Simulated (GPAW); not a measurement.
**Dielectric function and optical constants of ZnS (Wurtzite-2H)**

Wanted: where ZnS (Wurtzite-2H) starts to absorb, how strongly, and its refractive index. The cell comes from an older database entry, whose edges can differ from later determinations, mostly by under a per cent.

Program: GPAW 26.7.0. Level of theory: DFT, PBE, plane-wave PAW (GPAW data sets), scalar-relativistic, RPA, optical limit. Results are calculated unless marked as measured.

The database entry behind the starting cell differs from later determinations by our own check (about 0.4 % short), so it need not match the best structure at ambient conditions.

### 1. The starting structure

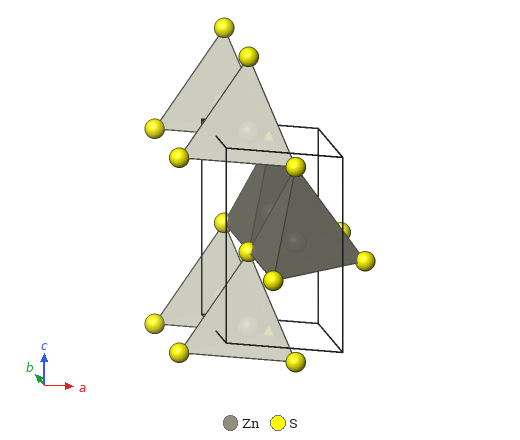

The starting structure, seen slightly off an axis (zinc grey, sulfur yellow). 1×2×1 cells are drawn. Some periodic images of atoms are drawn too.

### 2. Ground state

The self-consistent density comes first; it also tells whether there is a gap, which decides the occupations and the need for a Drude term.

This step: DFT, PBE, plane-wave PAW (GPAW data sets), scalar-relativistic, ground state (GPAW 26.7.0).

File gs.py:

```python
from ase import Atoms
from ase.dft.bandgap import bandgap
from gpaw import GPAW, PW, FermiDirac

atoms = Atoms(['Zn', 'Zn', 'S', 'S'],
              cell=[[3.811000000000, 0.000000000000, 0.000000000000],
                    [-1.905500000000, 3.300422813800, 0.000000000000],
                    [0.000000000000, 0.000000000000, 6.234000000000]],
              scaled_positions=[[0.666666666700, 0.333333333300, 0.500000000000],
                                [0.333333333300, 0.666666666700, 0.000000000000],
                                [0.666666666700, 0.333333333300, 0.885000000000],
                                [0.333333333300, 0.666666666700, 0.385000000000]],
              pbc=[True, True, True])
atoms.calc = GPAW(mode=PW(550), xc='PBE', kpts={'size': (9, 9, 4), 'gamma': True},
                  occupations=FermiDirac(0.05), maxiter=150, txt='gs.txt')
print('energy (eV)', atoms.get_potential_energy())
print('Fermi level (eV)', atoms.calc.get_fermi_level())
print('valence electrons', atoms.calc.get_number_of_electrons())
print('gap (eV)', bandgap(atoms.calc, output=None)[0])
print('direct gap (eV)', bandgap(atoms.calc, direct=True, output=None)[0])
atoms.calc.write('gs.gpw')
```

Command:

```bash
> OMP_NUM_THREADS=1 python gs.py
```

Numbers of over 12 decimals in the logs are rounded to 6 here.

What it wrote:

```text
__  _  _
 | _ |_)|_||  |
 |__||  | ||/\| - 26.7.0

Versions:
  Python: 3.12.14
  ASE:    3.29.0
  Numpy:  2.5.5
  Scipy:  1.18.1
  Libxc:  7.0.0

Input parameters:
  mode=PW(ecut=550.0),
  kpts=MonkhorstPack(size=(9, 9, 4), gamma=True),
  maxiter=150,
  occupations=Occupations(name='fermi-dirac', width=0.05, fixmagmom=False),
  xc=XC(name='PBE')

Diagonalizing LCAO Hamiltonian
Converting LCAO to pw mode

            S

            Zn
        S

        Zn

Atoms  # Å, Bohr magnetons
|   | symbol |         x |        y |        z |    initial magnetic moments |
| 0 |     Zn |  1.905500 | 1.100141 | 3.117000 | ( 0.0000,  0.0000,  0.0000) |
| 1 |     Zn | -0.000000 | 2.200282 | 0.000000 | ( 0.0000,  0.0000,  0.0000) |
| 2 |      S |  1.905500 | 1.100141 | 5.517090 | ( 0.0000,  0.0000,  0.0000) |
| 3 |      S | -0.000000 | 2.200282 | 2.400090 | ( 0.0000,  0.0000,  0.0000) |

Unit cell  # Å
| periodic |         x |        y |        z |  lengths |     angles |
|      yes |  3.811000 | 0.000000 | 0.000000 | 3.811000 |  90.000000 |
|      yes | -1.905500 | 3.300423 | 0.000000 | 3.811000 |  90.000000 |
|      yes |  0.000000 | 0.000000 | 6.234000 | 6.234000 | 120.000000 |

Number of symmetries: 6
Symmetry operations  # r_c * U_cc + t_c -> r_c
|   | kind |            matrix            |
| 0 |  σ   |  1, 1, 0,  0,-1, 0,  0, 0, 1 |
| 1 |  E   |  1, 0, 0,  0, 1, 0,  0, 0, 1 |
| 2 |  C3  |  0, 1, 0, -1,-1, 0,  0, 0, 1 |
| 3 |  σ   |  0,-1, 0, -1, 0, 0,  0, 0, 1 |
| 4 |  σ   | -1, 0, 0,  1, 1, 0,  0, 0, 1 |
| 5 |  C3  | -1,-1, 0,  1, 0, 0,  0, 0, 1 |

BZ-sampling:
  Number of BZ points: 324
  Number of IBZ points: 43

  Monkhorst-Pack size: [9, 9, 4]
  Monkhorst-Pack shift: [0.0, 0.0, 0.125]

K-points  # in reciprocal-cell coordinates
|     |                                coordinates |     weight |
|   0 | (  0.00000000,   0.00000000,   0.00000000) | 0.00308642 |
|   1 | (  0.00000000,   0.00000000,   0.25000000) | 0.00617284 |
|   2 | (  0.00000000,   0.00000000,   0.50000000) | 0.00308642 |
|   3 | (  0.11111111,   0.00000000,  -0.25000000) | 0.01851852 |
|   4 | (  0.11111111,   0.00000000,   0.00000000) | 0.01851852 |
|   5 | (  0.11111111,   0.00000000,   0.25000000) | 0.01851852 |
|   6 | (  0.11111111,   0.00000000,   0.50000000) | 0.01851852 |
|   7 | (  0.22222222,  -0.11111111,   0.00000000) | 0.01851852 |
|   8 | (  0.22222222,  -0.11111111,   0.25000000) | 0.03703704 |
|   9 | (  0.22222222,  -0.11111111,   0.50000000) | 0.01851852 |
| ... |                                            |            |
|  42 | (  0.44444444,   0.44444444,   0.50000000) | 0.01851852 |

Plane wave coefficients: 2316
Cutoff: 550.0 eV

Spin-components: 1 (collinear spins)
Bands:           26
Projectors:      22
Spin-degeneracy: 2
Datatype:        complex128

Parallelization:
  kpt:    1
  domain: 1
  band:   1

Density:
  Valence electrons: 36.0
  Components: 1
  Grid points: [21 21 35]
  Charge: 0.0  # |e|

Potential:
  Grid points: [21 21 35]

species:
  Zn:
    name:    Zinc
    id:
    Z:       30.0
    valence: 12
    core:    18
    charge:  0.0  # [|e|]
    compensation charges:
      type: gauss
      rc: 0.37  # [Å]
      lmax: 2
    cutoffs:
      filter: 2.14  # [Å]
      core: 2.28  # [Å]
    projectors
    | kind |    occ | energy [eV] | rcut [Å] |
    |   4s |  2.000 |      -5.977 |    1.286 |
    |   4p |  0.000 |      -1.117 |    1.270 |
    |   3d | 10.000 |     -10.142 |    1.180 |
    |    s |        |      21.234 |    1.286 |
    |    p |        |      26.095 |    1.270 |
    |    d |        |      17.070 |    1.180 |

    Using partial waves for Zn as LCAO basis

  S:
    name:    Sulfur
    id:
    Z:       16.0
    valence: 6
    core:    10
    charge:  0.0  # [|e|]
    compensation charges:
      type: gauss
      rc: 0.24  # [Å]
      lmax: 2
    cutoffs:
      filter: 1.77  # [Å]
      core: 1.66  # [Å]
    projectors
    | kind |    occ | energy [eV] | rcut [Å] |
    |   3s |  2.000 |     -17.254 |    0.974 |
    |   3p |  4.000 |      -7.008 |    0.979 |
    |    s |        |       9.957 |    0.974 |
    |    p |        |      20.203 |    0.979 |
    |    d |        |       0.000 |    0.900 |

    Using partial waves for S as LCAO basis

Reference energy: -119437.893101  # eV

eigensolver:
  PPCG
  Converge bands: occupied
  niter=2

density mixing:
  MSR1-Mixer
  Pratt-step length: 0.05
  Maximum mixing coefficient: 0.75
  Old densities: 10
  SVD Regularization: 0.005
  Good broyden scale: 1.0
  Trust region scale: 1.0
  Backstep threshold: 4.0
  History deletion threshold: 6.0
  Fourier metric: weight=20.0, sigma=0.015

occupation numbers:
  Fermi-Dirac:
    width: 0.0500  # eV

poisson solver:
  ecut: 4400.0  # eV

xc functional:
  name: PBE with 2 nearest neighbor stencil

convergence criteria:
- Maximum [total energy] change in last 3 cyles: 0.0005 eV / valence electron
- Maximum integral of absolute [dens]ity change: 0.0001 electrons / valence electron
- Maximum integral of absolute [eigenst]ate change: 4e-08 eV^2 / valence electron
maximum number of iterations: 150

SCF iterations
|iter     |      energy | eigst |  dens |
|iter:   1||  -14.512233 | +0.41 |       |
|iter:   2||  -14.368352 | -0.75 | -1.18 |
|iter:   3||  -13.798115 | -1.18 | -1.23 |
|iter:   4||  -13.798509 | -2.22 | -1.79 |
|iter:   5||  -13.801797c| -3.22 | -2.22 |
|iter:   6||  -13.801631c| -3.69 | -2.74 |
|iter:   7||  -13.801693c| -4.35 | -3.46 |
|iter:   8||  -13.801710c| -5.15 | -3.80 |
|iter:   9||  -13.801710c| -7.28 | -4.82c|
|iter:  10||  -13.801710c| -8.28c| -5.36c|

Converged in 10 steps
SCF loop duration: 86.160 s (8.616 s/step)
Energy contributions relative to reference atoms: (reference = -119437.893101)

Energy contributions:
  Kinetic:          23.145980
  Coulomb:         -19.490573
  Zero:              0.082802
  External:          0.000000
  Xc:              -17.539919
  Entropy:          -0.000000
  Spinorbit:         0.000000
  ----------------------------
  Free energy:     -13.801710
  Extrapolated:    -13.801710

dipole moment: (-0.000004, 0.000003, -7.469505)  # |e|*Ang

Fermi level: 4.765
Eigenvalues  # (at kpt = [0.000, 0.000, 0.000])
| band index |      eig [eV] | occ [0-2] |
|          0 |        -9.374 |     2.000 |
|        ... |               |           |
|         10 |        -1.971 |     2.000 |
|         11 |        -1.813 |     2.000 |
|         12 |        -1.339 |     2.000 |
|         13 |         2.962 |     2.000 |
|         14 |         2.962 |     2.000 |
|         15 |         3.808 |     2.000 |
|         16 |         3.808 |     2.000 |
|         17 |         3.818 |     2.000 |
|         18 |         6.061 |     0.000 |
|         19 |         6.811 |     0.000 |
|         20 |        10.095 |     0.000 |
|         21 |        10.095 |     0.000 |
|         22 |        10.400 |     0.000 |
|         23 |        11.401 |     0.000 |
|         24 |        11.401 |     0.000 |
|         25 |        13.116 |     0.000 |

Gap: 2.243 eV
Transition (v -> c):
  (s=0, k=0, n=17, [0.00, 0.00, 0.00]) -> (s=0, k=0, n=18, [0.00, 0.00, 0.00])
No difference between direct/indirect transitions

--- standard output ---
energy (eV) -13.801710
Fermi level (eV) 4.765166
valence electrons 36.0
gap (eV) 2.243011
direct gap (eV) 2.243011
```

The job ended after 91 s (1 thread of Arm Neoverse N1, shared host; peak memory 0.2 GiB).

Numbers from this step:

```
energy                 : -13.80 eV
Fermi energy           : 4.765 eV
gap on the k-mesh      : 2.243 eV
direct gap on the mesh : 2.243 eV
electrons              : 36
```

There is a gap, 2.24 eV on this mesh (points off the mesh can give less), so no carriers' term is needed.

### 3. Bands for the response

The response needs many more empty bands than the density does.

This step: DFT, PBE, plane-wave PAW (GPAW data sets), scalar-relativistic, bands at fixed density (GPAW 26.7.0).

File nscf.py:

```python
from ase.dft.bandgap import bandgap
from gpaw import GPAW, FermiDirac

calc = GPAW('gs.gpw').fixed_density(kpts={'size': (9, 9, 5), 'gamma': True}, nbands=67, convergence={'bands': 61},
                                    occupations=FermiDirac(0.001), txt='nscf.txt')
print('gap (eV)', bandgap(calc, output=None)[0])
print('direct gap (eV)', bandgap(calc, direct=True, output=None)[0])
print('top band over the Fermi level (eV)', min(calc.get_eigenvalues(kpt=k)[60] for k in range(len(calc.get_ibz_k_points()))) - calc.get_fermi_level())
calc.write('full.gpw', mode='all')
```

Command:

```bash
> OMP_NUM_THREADS=1 python nscf.py
```

What it wrote:

```text
Diagonalizing LCAO Hamiltonian
Converting LCAO to pw mode
convergence criteria:
- Maximum integral of absolute [eigenst]ate change: 4e-08 eV^2 / valence electron
maximum number of iterations: 150

SCF iterations
|iter     |      energy | eigst |  dens |
|iter:   1||             | +4.01 |       |
|iter:   2||             | +2.76 |       |
|iter:   3||             | +1.97 |       |
|iter:   4||             | +1.01 |       |
|iter:   5||             | +0.33 |       |
|iter:   6||             | -0.36 |       |
|iter:   7||             | -0.98 |       |
|iter:   8||             | -1.64 |       |
|iter:   9||             | -2.30 |       |
|iter:  10||             | -2.97 |       |
|iter:  11||             | -3.62 |       |
|iter:  12||             | -4.31 |       |
|iter:  13||             | -4.97 |       |
|iter:  14||             | -5.64 |       |
|iter:  15||             | -6.27 |       |
|iter:  16||             | -6.81 |       |
|iter:  17||             | -7.27 |       |
|iter:  18||             | -7.56c|       |
SCF steps: 18
  __  _  _
 | _ |_)|_||  |
 |__||  | ||/\| - 26.7.0

Versions:
  Python: 3.12.14
  ASE:    3.29.0
  Numpy:  2.5.5
  Scipy:  1.18.1
  Libxc:  7.0.0

Input parameters:
  mode=PW(ecut=550.0),
  convergence={'bands': 61},
  gpts=array([21, 21, 35]),
  kpts=MonkhorstPack(size=(9, 9, 5), gamma=True),
  maxiter=150,
  nbands=67,
  occupations=Occupations(name='fermi-dirac', width=0.001, fixmagmom=False),
  parallel={},
  xc=XC(name='PBE')

--- standard output ---
gap (eV) 2.243011
direct gap (eV) 2.243011
top band over the Fermi level (eV) 30.939123
```

Elapsed: 7 min, on 1 thread; peak memory 0.31 GiB.

(Part 1 of 2 ends here.)

[Machine, clock and banner lines and Python warnings are left out of the logs.]

[Logs are printed without paths, hosts, clocks, repeated set-up lines and the standing remarks that a program may print on its own settings, such as how far it seeks lower states.]

[Hosts, paths, dates, database ids (printed as entryN), source tags and the programs' standing remarks are cut or masked in the printed files.]
